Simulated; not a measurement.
# Calculations on GeH$_{3}$O$_{2}$F

## 1. Relaxation

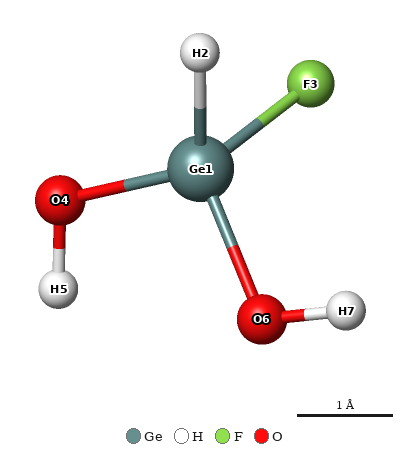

This is the input geometry for a relaxation of GeH3O2F. The picture is a ball-and-stick view, seen from a free direction.

The run was meant to prepare an end point of a later path (reaction) calculation, from a guessed geometry; whether the relaxed structure still is that end point isn't judged here.

The calculation used an electronic-structure code, RKS PBE/def2-SVP.

The input:
```yaml
crystal:
  periodic: [false, false, false]
  atoms:
    - { symbol: Ge, position_ang: [-0.069159, 0.03834, 0.311216] }
    - { symbol: H, position_ang: [0.500297, 0.119796, 1.727032] }
    - { symbol: F, position_ang: [1.560468, -0.206727, -0.14189] }
    - { symbol: O, position_ang: [-0.776856, 1.511583, -0.358637] }
    - { symbol: H, position_ang: [-1.380203, 1.299189, -1.098109] }
    - { symbol: O, position_ang: [-1.098371, -1.296675, -0.25843] }
    - { symbol: H, position_ang: [-0.707377, -2.161906, -0.025282] }
basis:
  gaussian: { orbitals: def2-SVP }
hamiltonian:
  xc: pbe
relax:
  f_tol: 0.03
  max_steps: 50
```

Run as
```bash
dft run input.yaml --threads 2 --pin off --max-ram 3072MiB --backend cpu --events-out ev --progress --plain --runs-dir out
```

**Where does the relaxation end?**

Over 10 accepted moves (14 points after the start) the energy falls by 9.58 kcal/mol. The largest force component goes from 1.6 to 0.015 eV/Å. The line search rejected the trial steps at points 5, 9, 11, 13 of the run, counted from 0. The forces were under the threshold at step 12 (counted from 0), but the run went on from there. F3 moves most after the best rigid fit: 0.35 Å. Largest moves by element: F 0.35 Å, H 0.32 Å, O 0.31 Å, Ge 0.09 Å. Some distances before and after: Ge1–F3 1.709 → 1.761 Å, Ge1–H2 1.528 → 1.537 Å, Ge1–O4 1.766 → 1.772 Å, Ge1–O6 1.779 → 1.784 Å. Among the angles between lasting bonds that change: H2–Ge1–F3 84.1° → 109.0°, H2–Ge1–O4 117.1° → 107.7°, H2–Ge1–O6 123.5° → 116.4°. Among other motions, groups turn about Ge1–O6 by about 40°.

The structure at the end:

```xyz
7

Ge   -0.0424    0.0293    0.3916
H     0.2691    0.2947    1.8727
F     1.4570   -0.3471   -0.4510
O    -0.7843    1.4941   -0.2753
H    -1.2033    1.3037   -1.1366
O    -1.1026   -1.3615    0.0401
H    -0.5648   -2.1095   -0.2856
```

After the run, drawn alike:

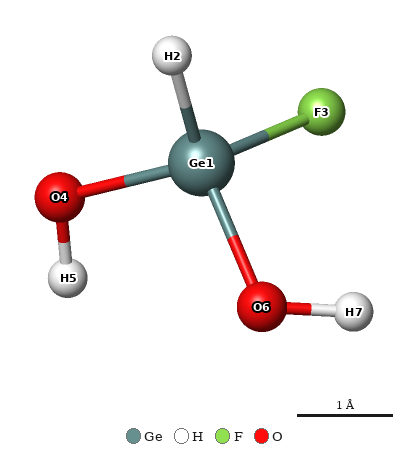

## 2. Relaxation

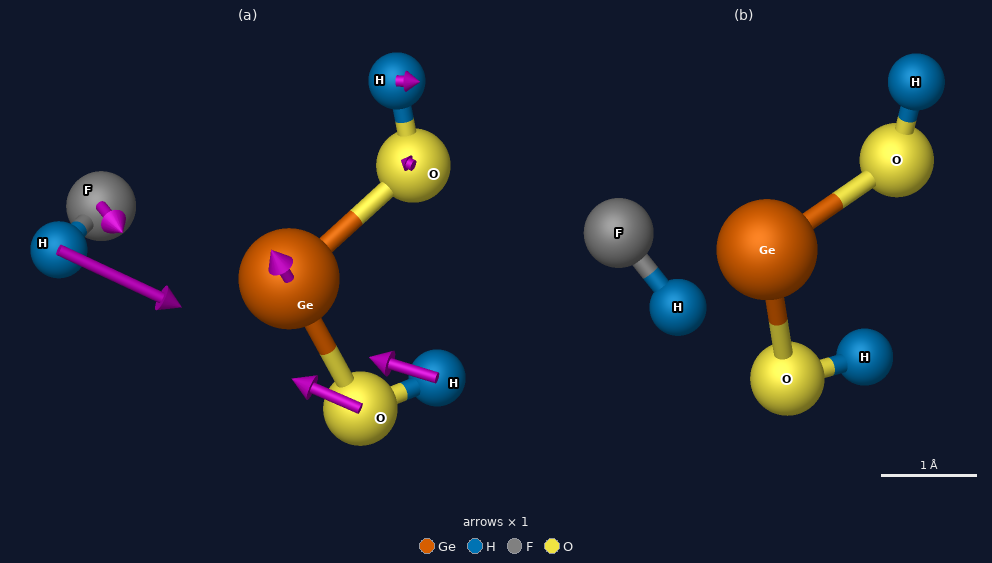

The structure of GeH₃O₂F before (left) and after (right) a relaxation, at one scale. The purple arrows give the displacements, at their true length.

The picture is a ball-and-stick view, seen at a tilt.

The run was meant to prepare an end point of a later path (reaction) calculation, from a guessed geometry; whether the relaxed structure still is that end point isn't judged here.

Computed with RKS PBE/def2-SVP. Settings: no spin polarisation; force threshold 0.03 eV/Å; at most 50 steps.

**Describe what moved and what it gained.**

An H atom moves most after the best rigid fit: 1.48 Å. Largest moves by element: H 1.48 Å, O 0.81 Å, F 0.57 Å, Ge 0.45 Å. Among the contacts that change: H–O 3.605 → 1.493 Å, Ge–H 2.750 → 2.205 Å, F–Ge 2.877 → 2.363 Å, Ge–O 1.801 → 1.903 Å. Bond angles that change, for instance: O–Ge–O 94.6° → 89.9°, Ge–O–H 109.0° → 106.4°. After 20 accepted moves (23 points after the start) the energy has fallen by 0.449 eV. Largest force component: 0.19 eV/Å at the start, 0.019 eV/Å at the end. The line search rejected the trial steps at points 1, 8, 16 of the run, counted from 0.

Limits of the set-up: the start holds two separate molecules, 2.7 Å apart at their closest, whose relative position is a soft coordinate and is computed without a dispersion correction.

## 3. Path

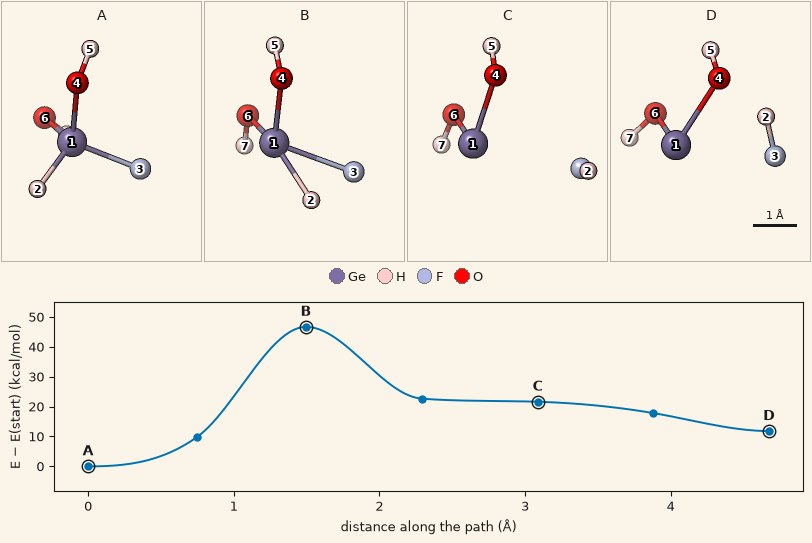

A nudged-elastic-band calculation for GeH3O2F. Images are numbered from 0 (start) to 6 (end). Frames A to D are images 0, 2, 4, 6. A ball-and-stick model, seen from a free direction.

The calculation used an electronic-structure code, RKS PBE/def2-SVP. Set-up: 5 movable images; climbing image; force threshold 0.05 eV/Å; iteration limit 60; starting path through a guess of the saddle point.

Q: Describe the mechanism and the energy profile.

A: Breaking: Ge1–F3 (1.76 → 2.02 at the top → 2.36 Å), Ge1–H2 (1.54 → 1.62 at the top → 2.21 Å). Forming: H2–F3 (2.69 → 1.38 at the top → 1.01 Å). Forward barrier 46.7 kcal/mol, backward barrier 34.9 kcal/mol, with image 2 at the top; the reaction energy is +11.8 kcal/mol. The band converged in 17 iterations, with a climbing image at the top. At the top, the vibrational analysis gives one imaginary mode (1085i cm⁻¹), as a transition state must have.

Wall-clock times: PBE/def2-SVP relaxation (2 runs, 7 atoms), 24 to 44 s each; PBE/def2-SVP vibrational analysis, 44 s; PBE/def2-SVP path search (7 atoms), 2.3 min. They ran on 2 threads of Arm Neoverse V1. Each time covers all that its run computed. The hosts were shared with other jobs. The program was a development build.
